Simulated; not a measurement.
# Ti2C(OH)2 MXene monolayer in a perpendicular field

Aim: how the Ti2C(OH)2 MXene monolayer screens a field along its normal, and what the field does to its bands. A positive field points along +c.

Main program and level: unnamed code; plane-wave DFT, PBE-D3(BJ), built-in PAW, in the first sound run; inputs show where later runs differ.

**1. The structure**

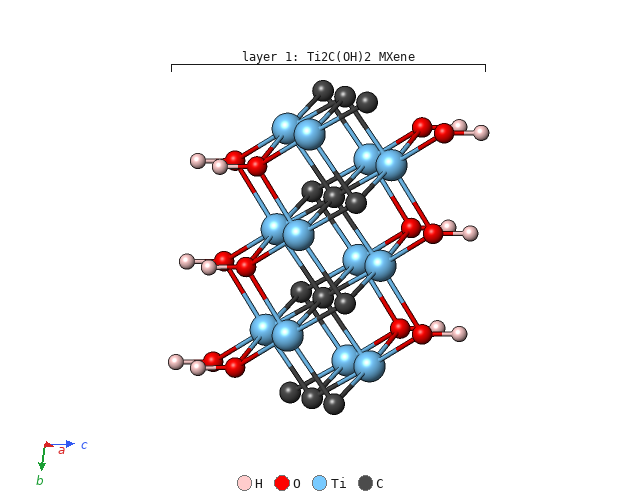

The cell as given, from the side, with the c axis across the page (hydrogen pink, oxygen red, titanium blue, carbon dark grey). 2×3×1 cells are drawn. Some periodic images of atoms are drawn too.

The cell holds 7 atoms: 2 H, 2 O, 2 Ti and 1 C. Cell: a = 3.100 Å, b = 3.100 Å, c = 44.203 Å, α = 90.0°, β = 90.0°, γ = 120.0°. Vacuum lies along c.

**2. Relaxation**

The starting cell is a guess, so the in-plane lattice and the atoms are relaxed first, with the slab cut off from its images along the normal.

Contents of input.yaml:

```yaml
crystal:
  lattice:
    - [3.10024, 0.0, 0.0]
    - [-1.55012, 2.6848865978, 0.0]
    - [0.0, 0.0, 44.2030602264]
  atoms:
    - { symbol: H, position: [0.3333333333, 0.6666666667, 0.4253099198] }
    - { symbol: O, position: [0.3333333333, 0.6666666667, 0.4474803306] }
    - { symbol: Ti, position: [0.6666666667, 0.3333333333, 0.4723260765], spin: 1.0 }
    - { symbol: C, position: [0.0, 0.0, 0.5] }
    - { symbol: Ti, position: [0.3333333333, 0.6666666667, 0.5276739235], spin: 1.0 }
    - { symbol: O, position: [0.6666666667, 0.3333333333, 0.5525196694] }
    - { symbol: H, position: [0.6666666667, 0.3333333333, 0.5746900802] }
  periodic: [true, true, false]
magnetization:
  spin_polarized: true
kpoints:
  mp_grid: { grid: [12, 12, 1] }
hamiltonian:
  xc: pbe
  dispersion: d3bj
scf:
  occupations: { method: fermi_dirac, width: 0.05 }
  convergence: { dr2_threshold: 1.0e-09 }
relax:
  f_tol: 0.004
  max_steps: 90
  cell: {}
output:
  write_potential: true
  write_density: true
  volumetric_format: npy
```

Command:

```console
$ dft run input.yaml --threads 4 --pin off --max-ram 6144MiB --backend cpu --events-out ev --progress --plain --runs-dir out
```

Numbers of over 12 decimals in the logs are rounded to 6 here.

Log:

```text
Warning: relax.cell: scf.convergence.dr2_threshold = 1e-9 eV is looser than the 2.53934526032e-10 eV advised for a relaxation that steers and ends on the stress (1e-10 eV for each atom of the cell: 7, times the square of relax.cell.stress_2d_tol = 0.05 N/m over 16.6 Å (the atoms' height at the walk's start and 5 Å past either face), 3.011e-2 GPa, over a crystal's default 0.05). What an SCF threshold leaves in a stress goes as its square root, and in the free energy as the threshold itself, and one threshold admits the most on a small cell: [figures from the program's tests cut] Set scf.convergence.dr2_threshold to 2.53934526032e-10 eV or tighter. [rest of the remark cut]
Engine: dft, x86_64-unknown-linux-gnu
Pseudopotentials: kind: paw
Pseudopotential: H, paw, valence charge 1, recommended cutoff 420 eV (normal), H.paw
Pseudopotential: O, paw, valence charge 6, recommended cutoff 420 eV (normal), O.paw
Pseudopotential: Ti, paw, valence charge 12, recommended cutoff 420 eV (normal), Ti.paw
Pseudopotential: C, paw, valence charge 4, recommended cutoff 420 eV (normal), C.paw
Functional definition: PBE
  parameter kappa = 0.804
  parameter beta = 0.066725
  exchange = pbe_x(kappa = kappa, mu = beta*pi^2/3)
  correlation = pbe_c(beta = beta)
Crystal: 7 atoms, lattice volume = 367.937 Å³
Basis set: ecut = 420 eV, 7143 PW (Γ), exchange–correlation on 48×48×600 points (8 copies of the dense FFT grid, shifted against one another)
Bands: 29, of which v1, the nominal top of the filled ones, is band 21 counted from 1 (20 counted from 0)
Symmetry: 12 space group operations
Space group: P-3m1 (ITA 164), of the structure as read, at distance tolerance 7.2e-5 Å
Magnetic group: BNS 164.85 (UNI 1315), of the structure as read, at distance tolerance 7.2e-5 Å
k-points: 19 of 144
Non-local potential: H, projectors of the file, l = 0: 2, l = 1: 1
Non-local potential: O, projectors of the file, l = 0: 2, l = 1: 2, l = 2: 1
Non-local potential: Ti, projectors of the file, l = 0: 3, l = 1: 2, l = 2: 3, l = 3: 1
Non-local potential: C, projectors of the file, l = 0: 2, l = 1: 2, l = 2: 1
PAW form: soft (Blöchl's): semilocal exchange-correlation on the pseudo side does not see the compensation charge
PAW one-centre angular grid: H, 110 points (default); XC on 64 Gauss nodes
PAW one-centre angular grid: O, 110 points (default); XC on 64 Gauss nodes
PAW one-centre angular grid: Ti, 590 points (default); XC on 64 Gauss nodes
PAW one-centre angular grid: C, 110 points (default); XC on 64 Gauss nodes
Initial density: superposition of atomic densities (neutral atoms: chi_scale 0, normalization atom)
Starting moments: Σ|m| = 2 μB on 2 of 7 sites
Initial wavefunctions: pseudopotential atomic-orbital guess
Functional: x = pbe(κ = 0.804, μ = 0.219515), c = pbe(β = 0.066725)
SCF iter   1: F=—  HF=-6431.276146 eV  |F-HF|=—  |Δ(HF+E_count)|=         —  Δρ=4.04e-2 (↑4.04e-2 ↓3.43e-2)  dr2=3.28e1  dr2_m=3.84e-1  M=0.777 μB ∫|m|=0.921 μB  β_m=0.30  ethr=3.10e-3  ⟨swp⟩=15.7  Hψ=7927  notcnv=0
Mixer restart at iter 1: flushing history
preconditioner: auto → LDOS  [metal: Δε(μ)=0.049 eV  Ē_g=9.982 eV  σ=0.050 eV  W_gap=0.24  n_scr=26 (ndim 8)  ℏωp=9.1 eV  f_vac=0.789  D(μ)=1.39/eV (n_scr^D=10)]
spin=Collinear: LDOS preconditioning applied to the charge; magnetization (m = ρ↑ − ρ↓) channel mixes plain (no charge-response kernel on spin).
SCF iter   2: F=—  HF=-6423.402487 eV  |F-HF|=—  |Δ(HF+E_count)|=    7.87e0  Δρ=1.80e-2 (↑1.80e-2 ↓1.36e-2)  dr2=4.98e0  dr2_m=1.96e-1  M=0.718 μB ∫|m|=0.864 μB  β_m=0.39  ethr=3.10e-3  ⟨swp⟩=5.1  Hψ=3347  notcnv=0  defer=65
SCF iter   3: F=—  HF=-6422.872756 eV  |F-HF|=—  |Δ(HF+E_count)|=   5.30e-1  Δρ=1.20e-2 (↑1.20e-2 ↓6.33e-3)  dr2=5.94e0  dr2_m=1.00e-1  M=0.482 μB ∫|m|=0.637 μB  β_m=0.45  ethr=3.10e-3  ⟨swp⟩=7.0  Hψ=3042  notcnv=0  defer=67
SCF iter   4: F=—  HF=-6422.648199 eV  |F-HF|=—  |Δ(HF+E_count)|=   2.25e-1  Δρ=7.95e-3 (↑7.95e-3 ↓4.42e-3)  dr2=2.63e0  dr2_m=5.64e-2  M=0.469 μB ∫|m|=0.614 μB  β_m=0.64  ethr=3.10e-3  ⟨swp⟩=3.9  Hψ=1831  notcnv=0  defer=38
SCF iter   5: F=—  HF=-6422.557832 eV  |F-HF|=—  |Δ(HF+E_count)|=   9.04e-2  Δρ=3.66e-3 (↑3.66e-3 ↓1.81e-3)  dr2=1.10e-1  dr2_m=2.15e-2  M=0.278 μB ∫|m|=0.425 μB  β_m=0.65  ethr=3.10e-3  ⟨swp⟩=4.8  Hψ=2239  notcnv=0  defer=39
SCF iter   6: F=—  HF=-6422.604330 eV  |F-HF|=—  |Δ(HF+E_count)|=         —  Δρ=2.39e-3 (↑2.28e-3 ↓2.39e-3)  dr2=9.28e-3  dr2_m=1.80e-2  M=0.053 μB ∫|m|=0.153 μB  β_m=0.65  ethr=2.62e-4  ⟨swp⟩=4.8  Hψ=2561  notcnv=0  defer=39
SCF iter   7: F=—  HF=-6422.602444 eV  |F-HF|=—  |Δ(HF+E_count)|=   1.89e-3  Δρ=1.13e-3 (↑5.90e-4 ↓1.13e-3)  dr2=4.06e-3  dr2_m=2.15e-3  M=0.015 μB ∫|m|=0.078 μB  β_m=0.81  ethr=2.21e-5  ⟨swp⟩=3.3  Hψ=2296  notcnv=0  defer=36
SCF iter   8: F=—  HF=-6422.602617 eV  |F-HF|=—  |Δ(HF+E_count)|=   1.73e-4  Δρ=2.17e-4 (↑2.07e-4 ↓2.17e-4)  dr2=4.90e-4  dr2_m=1.18e-4  M=-0.002 μB ∫|m|=0.027 μB  β_m=0.91  ethr=9.67e-6  ⟨swp⟩=3.4  Hψ=2390  notcnv=0  defer=36
SCF iter   9: F=—  HF=-6422.602914 eV  |F-HF|=—  |Δ(HF+E_count)|=   2.97e-4  Δρ=9.04e-5 (↑7.90e-5 ↓9.04e-5)  dr2=1.27e-4  dr2_m=3.63e-6  M=-0.004 μB ∫|m|=0.009 μB  β_m=0.82  ethr=1.17e-6  ⟨swp⟩=3.7  Hψ=2391  notcnv=0  defer=36
SCF iter  10: F=—  HF=-6422.602942 eV  |F-HF|=—  |Δ(HF+E_count)|=   2.80e-5  Δρ=2.47e-5 (↑2.38e-5 ↓2.47e-5)  dr2=1.29e-5  dr2_m=9.19e-7  M=-0.004 μB ∫|m|=0.004 μB  β_m=0.89  ethr=3.02e-7  ⟨swp⟩=3.5  Hψ=2182  notcnv=0  defer=36
SCF iter  11: F=—  HF=-6422.602957 eV  |F-HF|=—  |Δ(HF+E_count)|=   1.55e-5  Δρ=2.51e-5 (↑2.51e-5 ↓1.44e-5)  dr2=1.23e-5  dr2_m=3.90e-7  M=-0.002 μB ∫|m|=0.003 μB  β_m=0.84  ethr=3.07e-8  ⟨swp⟩=3.4  Hψ=2248  notcnv=0  defer=36
SCF iter  12: F=—  HF=-6422.602961 eV  |F-HF|=—  |Δ(HF+E_count)|=   3.59e-6  Δρ=1.16e-5 (↑8.29e-6 ↓1.16e-5)  dr2=1.32e-6  dr2_m=2.02e-7  M=-0.001 μB ∫|m|=0.002 μB  β_m=0.87  ethr=2.93e-8  ⟨swp⟩=2.9  Hψ=1821  notcnv=0  defer=36
SCF iter  13: F=—  HF=-6422.602962 eV  |F-HF|=—  |Δ(HF+E_count)|=   1.35e-6  Δρ=2.43e-6 (↑2.43e-6 ↓2.11e-6)  dr2=1.00e-8  dr2_m=1.45e-8  M=-0.000 μB ∫|m|=0.001 μB  β_m=0.94  ethr=3.15e-9  ⟨swp⟩=3.7  Hψ=2170  notcnv=0  defer=36
SCF iter  14: F=—  HF=-6422.602962 eV  |F-HF|=—  |Δ(HF+E_count)|=   1.30e-7  Δρ=1.56e-6 (↑1.56e-6 ↓1.29e-6)  dr2=1.79e-8  dr2_m=2.02e-9  M=-0.000 μB ∫|m|=0.000 μB  β_m=0.81  ethr=2.39e-11  ⟨swp⟩=4.1  Hψ=2599  notcnv=0  defer=36
[...]
relax step   6: F+E_penalty+E_count = -6423.06693838 eV  Δ(F+E_penalty+E_count) = +5.310e-5 eV  max|allowed force component| = 2.135e-3 eV/Å  Δτ_max = 0.0002 Å  P = +0.007 N/m  Ω = 353.916 Å³  energy of the carried Pulay correction = +9.379e-3 eV  fix = [c, alpha, beta]  reactions: c +0.000 N/m  (7 SCF iters, accepted)
[...]
relax step   7: F+E_penalty+E_count = -6423.05900201 eV  Δ(F+E_penalty+E_count) = +7.936e-3 eV  max|allowed force component| = 3.869e-4 eV/Å  Δτ_max = 0.0000 Å  P = -0.156 N/m  Ω = 353.916 Å³  fix = [c, alpha, beta]  reactions: c -0.000 N/m  stress off target by 1.56e-1 N/m on what of the cell is left free  SCF on the basis re-selected at this cell (its energy is not comparable with the rows above)  (6 SCF iters)
[...]
relax step   8: F+E_penalty+E_count = -6423.05934900 eV  Δ(F+E_penalty+E_count) = -3.470e-4 eV  max|allowed force component| = 6.508e-4 eV/Å  Δτ_max = 0.0010 Å  P = -0.009 N/m  Ω = 353.494 Å³  energy of the carried Pulay correction = +2.974e-4 eV  fix = [c, alpha, beta]  reactions: c -0.000 N/m  (7 SCF iters, accepted)
iter 1 solved again at ethr=1.80e-7 eV; its pass at ethr=3.10e-3 eV (dr2=7.54e-5 eV) is discarded
SCF iter   1: F=—  HF=-6423.059133 eV  |F-HF|=—  |Δ(HF+E_count)|=         —  Δρ=1.75e-6 (↑1.75e-6 ↓1.74e-6)  dr2=9.13e-9  dr2_m=5.22e-11  M=0.000 μB ∫|m|=0.000 μB  β_m=0.65  ethr=1.80e-7  ⟨swp⟩=6.0  Hψ=11148  notcnv=0
eigensolver tolerance schedule: the retry pair's looser diagonalisation over-reported the residual by 8263.84 of it (diagonalisation noise at 0.92 of the residual, at the tolerance the schedule requests for it); recorded, not acted on — ethr = c·dr2/N_el stays at c = 1.0e-1
preconditioner: auto → LDOS  [metal: Δε(μ)=0.048 eV  Ē_g=10.311 eV  σ=0.050 eV  W_gap=0.23  n_scr=24 (ndim 8)  ℏωp=10.1 eV  f_vac=0.799  D(μ)=2.07/eV (n_scr^D=14)]
spin=Collinear: LDOS preconditioning applied to the charge; magnetization (m = ρ↑ − ρ↓) channel mixes plain (no charge-response kernel on spin).
SCF iter   2: F=—  HF=-6423.059113 eV  |F-HF|=—  |Δ(HF+E_count)|=   1.99e-5  Δρ=7.76e-7 (↑7.76e-7 ↓7.64e-7)  dr2=4.11e-9  dr2_m=1.88e-11  M=0.000 μB ∫|m|=0.000 μB  β_m=0.46  ethr=2.17e-11  ⟨swp⟩=5.5  Hψ=3685  notcnv=0
SCF iter   3: F=—  HF=-6423.059113 eV  |F-HF|=—  |Δ(HF+E_count)|=  4.23e-10  Δρ=4.27e-7 (↑4.27e-7 ↓4.19e-7)  dr2=7.45e-10  dr2_m=1.17e-11  M=0.000 μB ∫|m|=0.000 μB  β_m=0.64  ethr=9.78e-12  ⟨swp⟩=2.4  Hψ=1635  notcnv=0
SCF iter   4: F=-6423.059113 eV  HF=-6423.059113 eV  |F-HF|=1.72e-10  |Δ(HF+E_count)|=  7.68e-10  Δρ=7.24e-8 (↑7.24e-8 ↓7.21e-8)  dr2=1.71e-10  dr2_m=1.20e-12  M=0.000 μB ∫|m|=0.000 μB  ethr=1.77e-12  ⟨swp⟩=11.5  Hψ=8066  notcnv=0
the starting moments were not kept: the SCF closed with an absolute magnetisation of 2.9e-6 μB, where they sum to 2 μB in size (2 sites). That is at most 0.1 of that sum. Measured as dr2_m measures the in/out step, that magnetisation stands 1.0e-12 eV from none, at or under the dr2_threshold of 1.0e-9 eV: it is no larger than a step whose dr2_m would equal this threshold.
SCF 9 converged in 4 iterations: F = -6423.059113 eV  dr2 = 1.71e-10
relax step   9: F+E_penalty+E_count = -6423.05911334 eV  Δ(F+E_penalty+E_count) = +2.357e-4 eV  max|allowed force component| = 6.224e-4 eV/Å  Δτ_max = 0.0000 Å  P = -0.012 N/m  Ω = 353.494 Å³  fix = [c, alpha, beta]  reactions: c -0.000 N/m  stress off target by 1.25e-2 N/m on what of the cell is left free  SCF on the basis re-selected at this cell (its energy is not comparable with the rows above)  (4 SCF iters)
basis re-selected at this cell: Δ(F+E_penalty+E_count) = +2.357e-4 eV, ΔP = -0.004 N/m vs the last step (what re-selecting the basis moved, of the pressure what is left beyond the Pulay correction that the steps carried, after the strain that the cell walked since its last selection, with what the two solves' SCF thresholds leave and, on support functions, any second-order correction that the steps lacked; it is no m [...]
WARN: The input density's exchange-correlation potential varies sharply where the density is thin. Do not read a vacuum level from v_tot or v_xc, or from such a field of the output density. On a cell that repeats whose density bears no net charge and no dipole along the vacuum's axis use v_es (v_loc + v_h of the components); under efield.dipole_correction with no amplitude use v_es + v_field, which holds any external [...]
SCF converged after 4 iterations
Magnetization: 0.0000 μB (21.0000 up, 21.0000 down)
Absolute magnetization: 0.0000 μB (∫|ρ↑−ρ↓|, with the PAW one-centre terms)
Spin contamination: 0.0000 ħ² per cell (⟨S²⟩ above its minimum at these occupations)
Per-site moments (μB) at R_I (Å): [(-2.679772283855291e-9, 0.401012), (-1.8745391770483895e-8, 0.401012), (6.189221783014043e-7, 0.865625), (-4.804690773338752e-7, 0.865625), (6.189221782816272e-7, 0.865625), (-1.8745391791846338e-8, 0.401012), (-2.679772270776861e-9, 0.401012)]
Free energy (F): -6423.059113 eV
Harris-Foulkes:  -6423.059113 eV  (|F-HF|=1.72e-10)
Internal energy: -6423.041141 eV  (E = F + TS)
E sigma→0 (E₀):  -6423.050127 eV
Entropy (-TS):   -0.017972 eV (-2.567 meV/atom)
Fermi energy:    -1.989307 eV
--- Per-component energies (eV) ---
  E_band       = -935.809379
  E_kinetic    = 1018.407228
  E_local      = -182255.094648  (includes V_loc(G=0)·N_el)
  E_nonlocal   = 139.332038
  E_hartree    = 90550.050121
  E_xc         = -411.269643
  E_vxc        = -518.695141  (∫ρ·V_xc dr)
  E_paw        = -2511.088903  (= ΣΔE_a)
  E_vpaw       = -419.866760  (= ΣTr[D̂ρ^β])
  E_aug_tail   = 0.002752  (compensation charges beyond the density's cutoff)
  E_ewald      = 87047.946317
  E_disp       = -1.326402  (pairwise vdW)
  E_smearing   = -0.017972  (= −TS)
  E_closure    = -0.000000  (closes the sum)
  Σ components = -6423.059113   (vs F -6423.059113, Δ=0.00e0)
--- Forces (eV/Å), atoms counted from 1 ---
  atom   1  H      0.00000000     0.00000000     0.00017370
  atom   2  O      0.00000000     0.00000000    -0.00062242
  atom   3  Ti     0.00000000    -0.00000000     0.00061927
  atom   4  C      0.00000000     0.00000000     0.00000000
  atom   5  Ti     0.00000000     0.00000000    -0.00061927
  atom   6  O     -0.00000000    -0.00000000     0.00062242
  atom   7  H     -0.00000000    -0.00000000    -0.00017370
  max |Σ_I F_I| component: 2.89e-19 eV/Å
--- 2D stress c σ (N/m, compression-positive) ---
       -0.012470      -0.000000      -0.000000
        0.000000      -0.012470      -0.000000
       -0.000000      -0.000000      -0.000000
  P = ½ c Tr σ = -0.0125 N/m
--- Band table (eV; the first three rows and the last of 38) ---
  k-point 0 ↑: bands = [... 17 lower, -6.2936, -4.2376, -4.2376, -2.2944, -2.0026, -1.9549, -1.9549, -1.8153, ... 4 higher]
  k-point 1 ↑: bands = [... 17 lower, -6.1105, -4.5971, -4.3426, -2.2244, -2.0748, -1.9118, -1.8120, -1.6165, ... 4 higher]
  k-point 2 ↑: bands = [... 17 lower, -5.8753, -5.3312, -4.5493, -2.5501, -1.8477, -1.6494, -1.4621, -1.1587, ... 4 higher]
  k-point 18 ↓: bands = [... 17 lower, -6.3519, -6.3519, -5.4068, -1.3001, -0.9696, -0.9696, -0.0445, -0.0445, ... 4 higher]
  the weakly bound empty levels are not read free of the cell's end (no_gap_told)
--- Relaxed structure (7 steps of the walk, 7 accepted, 2 SCFs on fresh bases) ---
  F+E_penalty+E_count = -6423.05911334 eV   max|allowed force component| = 6.224e-4 eV/Å   (the final SCF, on the basis selected at the relaxed cell)
  cell:  # Å, volume = 353.4942 Å³
    - [3.038783, 0.0, 0]
    - [-1.519391, 2.631663, 0]
    - [0, 0, 44.2030602264]
  atoms:
    - { symbol: H, position: [0.333333, 0.666667, 0.423293] }
    - { symbol: O, position: [0.333333, 0.666667, 0.445285] }
    - { symbol: Ti, position: [0.666667, 0.333333, 0.473953] }
    - { symbol: C, position: [0, 0, 0.5] }
    - { symbol: Ti, position: [0.333333, 0.666667, 0.526047] }
    - { symbol: O, position: [0.666667, 0.333333, 0.554715] }
    - { symbol: H, position: [0.666667, 0.333333, 0.576707] }
```

Wall time 55 s (4 threads of Intel Xeon Platinum 8488C (Sapphire Rapids), shared host); peak memory 1.1 GiB; 3.3 min of CPU time.

Relaxation path:

| step | energy less that of the first step (eV) | largest force component (eV/Å) | volume (Å³) |
| --- | --- | --- | --- |
| 1 | 0.0000 | 3.2496 | 367.94 |
| 2 | -0.4513 | 0.6031 | 355.27 |
| 3 | -0.4626 | 0.1274 | 351.77 |
| 4 | -0.4642 | 0.0308 | 353.48 |
| 5 | -0.4640 | 0.0055 | 353.83 |
| 6 | -0.4640 | 0.0021 | 353.92 |
| 7* | -0.4560 | 0.0004 | 353.92 |
| 8 | -0.4564 | 0.0007 | 353.49 |
| 9* | -0.4562 | 0.0006 | 353.49 |

Relaxation steps marked * repeat the geometry before them on a plane-wave basis chosen anew for their cell, so energy and pressure can jump there.

Forces are held to the 12 operations that the run works with; a distortion that breaks them can't arise in this run.

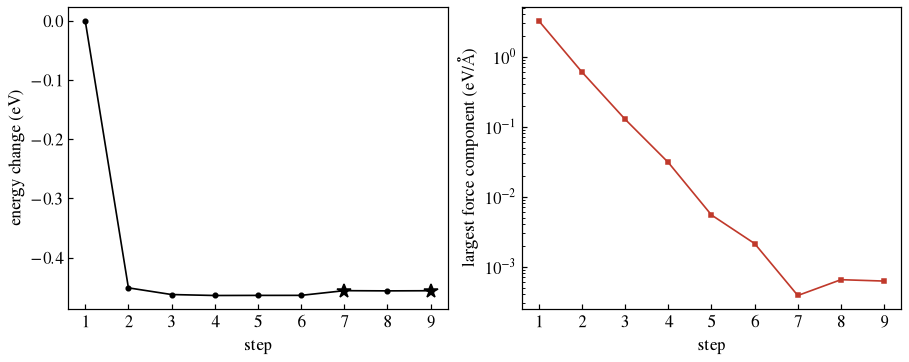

Energy and largest force along the relaxation. Stars mark steps on a basis chosen anew.

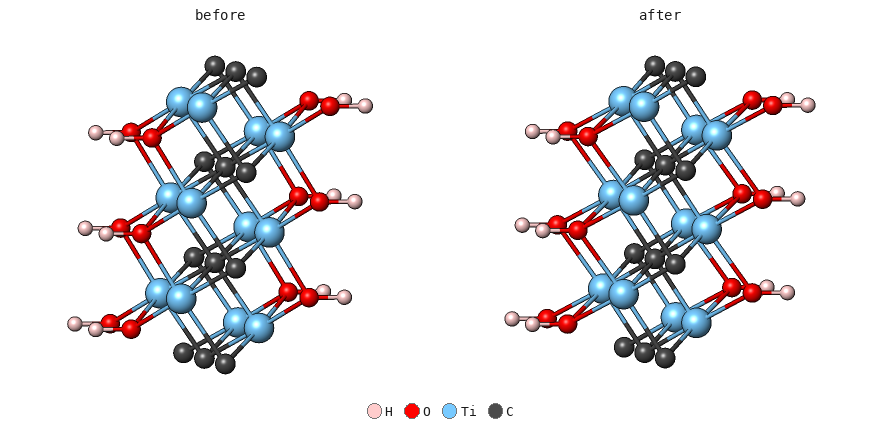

Before and after, at one scale.

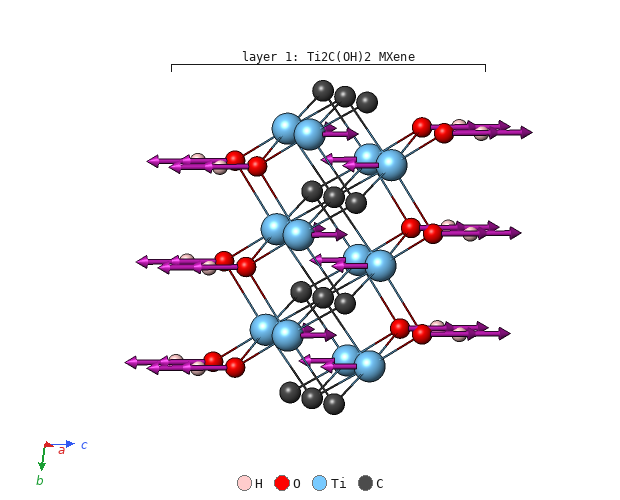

Displacements in the relaxation, exaggerated, measured against the changing cell; the longest in the cell stands for 0.10 Å. 2×3×1 cells are drawn. Some periodic images of atoms are drawn too.

| cell as run | before | after | change |
| --- | --- | --- | --- |
| a (Å) | 3.100 | 3.039 | -2.0 % |
| b (Å) | 3.100 | 3.039 | -2.0 % |

The atoms that moved most (Å, along periodic axes as changes of fractional coordinates times the final cell, across vacuum about the mean position):

| atom | dx | dy | dz | length |
| --- | --- | --- | --- | --- |
| O6 | 0.000 | 0.000 | 0.097 | 0.097 |
| O2 | 0.000 | 0.000 | -0.097 | 0.097 |
| H7 | 0.000 | 0.000 | 0.089 | 0.089 |
| H1 | 0.000 | 0.000 | -0.089 | 0.089 |
| Ti3 | 0.000 | 0.000 | 0.072 | 0.072 |
| Ti5 | 0.000 | 0.000 | -0.072 | 0.072 |

The relaxed structure:

```cif
data_structure
_symmetry_space_group_name_H-M 'P 1'
_symmetry_Int_Tables_number 1
_cell_length_a 3.0388
_cell_length_b 3.0388
_cell_length_c 44.2031
_cell_angle_alpha 90.000
_cell_angle_beta 90.000
_cell_angle_gamma 120.000
_cell_volume 353.49
loop_
_atom_site_label
_atom_site_type_symbol
_atom_site_fract_x
_atom_site_fract_y
_atom_site_fract_z
_atom_site_occupancy
H1 H 0.33333 0.66667 0.42329 1
O2 O 0.33333 0.66667 0.44529 1
Ti3 Ti 0.66667 0.33333 0.47395 1
C4 C 0.00000 0.00000 0.50000 1
Ti5 Ti 0.33333 0.66667 0.52605 1
O6 O 0.66667 0.33333 0.55471 1
H7 H 0.66667 0.33333 0.57671 1
```

This step gave:

| Property | Result |
| --- | --- |
| energy at zero smearing | -6423.0501 eV |

The lattice constant a goes from 3.100 to 3.039 Å.

(Part 1 of 3 ends here.)

[Logs are printed without paths, hosts, clocks, repeated set-up lines and the standing remarks that a program may print on its own settings, such as how far it seeks lower states.]

[Hosts, paths, dates, database ids (printed as entryN), source tags and the programs' standing remarks are cut or masked in the printed files.]

[Maps of the electrostatic potential energy from the program leave out the sawtooth potential of an applied field or a dipole correction, so their vacuum need not be flat; planar profiles and work functions include it.]
